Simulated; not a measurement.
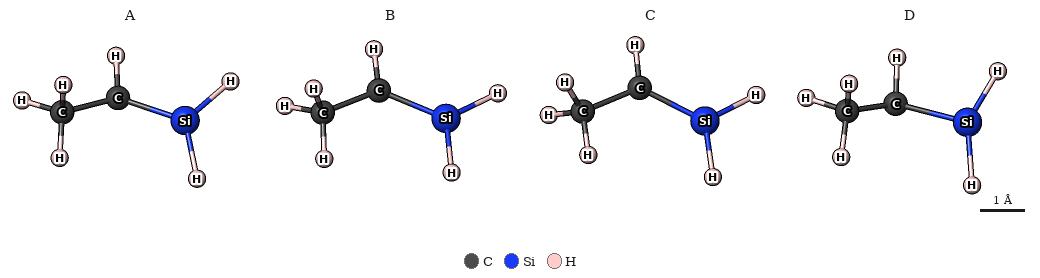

4 geometries from one relaxation of C2H6Si, in shuffled order. A ball-and-stick model, seen at a tilt.

The run was meant to prepare an end point of a later path (hydrogen shift) calculation, from a guessed geometry; whether the relaxed structure still is that end point isn't judged here.

Level of theory: RKS B3LYP/STO-3G. Set-up: no spin polarisation; force threshold 0.02 eV/Å; at most 50 steps.

Order the frames from highest to lowest energy.

D, A, B, C. They are steps 0, 2, 4, 9, at +48.1 kcal/mol, +8.55 kcal/mol, +1.29 kcal/mol relative to the last. The energy falls by 48.1 kcal/mol in 8 accepted moves (9 points after the start). Largest force component: 4.9 eV/Å at the start, 0.0087 eV/Å at the end. The line search rejected the trial step at point 8 of the run, counted from 0. The atom that moves furthest after the best rigid fit is an H atom (0.76 Å). By element the largest moves are H 0.76 Å, C 0.56 Å, Si 0.22 Å. Near-neighbour distances that change, for instance: C–Si 1.838 → 1.682 Å, C–C 1.456 → 1.529 Å, H–Si 1.513 → 1.441 Å, C–H 1.135 → 1.102 Å. Bond angles that change, for instance: H–Si–H 146.6° → 116.0°, C–Si–H 97.4° → 121.9°, Si–C–H 107.7° → 120.0°. Cost: 12 s on 1 thread of Arm Neoverse V2 (shared host), peak memory 0.11 GiB.

Limits of the set-up: STO-3G is a minimal basis, so the numbers are rough.
